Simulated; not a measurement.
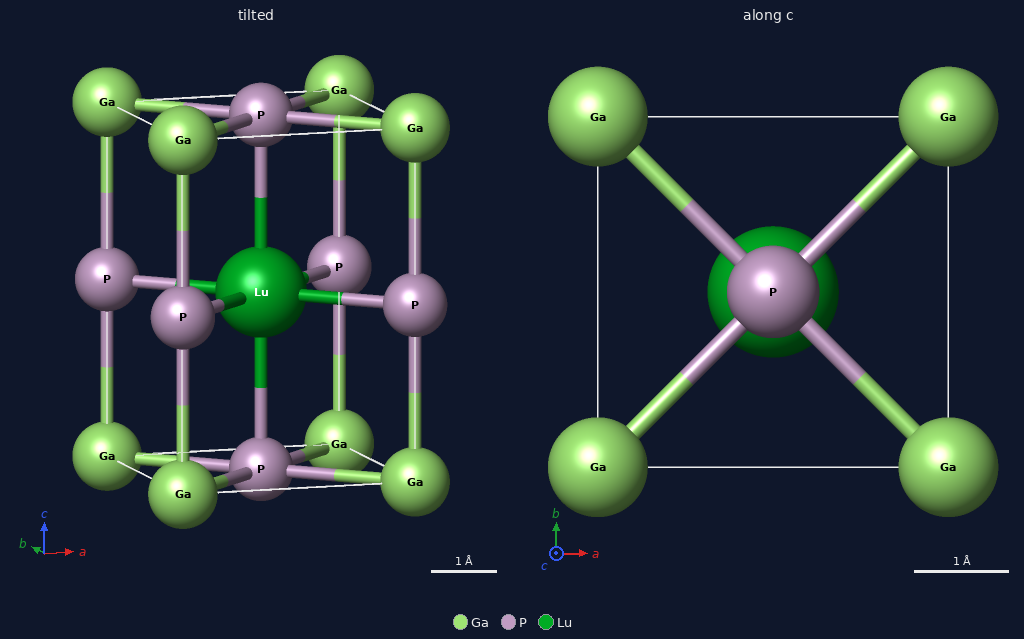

Ball-and-stick representation of a periodic structure, projected slightly off an axis and along the c axis. The conventional unit cell is drawn as a box.

LuGaP$_{2}$, space group P4/mmm (No. 123), a = 3.770 Å, b = 3.770 Å, c = 5.539 Å, α = 90.00°, β = 90.00°, γ = 90.00°. Origin of the cell: a structure type filled with these elements by a generator (whether the compound takes this form wasn't checked). Earlier steps of the study may have refined or changed the cell and positions. The program was used for an electronic-structure calculation on it.

This one geometry was computed with an electronic-structure code (DFT, plane waves, PAW) at three levels of theory: PBE with spin-orbit coupling, r2SCAN and PBE. It was relaxed beforehand with r2SCAN.

### How does the band gap change with the level of theory?

All levels give a metal.

### Collect the results in a table.

| level | cutoff (eV) | k-mesh of the run's cell | gap (eV) | pressure (GPa) |
| --- | --- | --- | --- | --- |
| PBE with spin-orbit coupling | 420 | 8×8×6 | metal | 1.0 |
| r2SCAN | 500 | 8×8×6 | metal | -0.1 |
| PBE | 420 | 8×8×6 | metal | 1.2 |

Gaps are taken on the k-mesh, the band path or extra points of each run.

Cost: 3 timed runs behind this (inputs of 4 atoms) took 3.6 to 22 s of wall time each, on 2 threads (processor not recorded). Among them: PBE band structure, 3.6 s; r2SCAN single point, 6.2 s. The times give a sense of scale, and aren't a controlled comparison. The program was a development build.
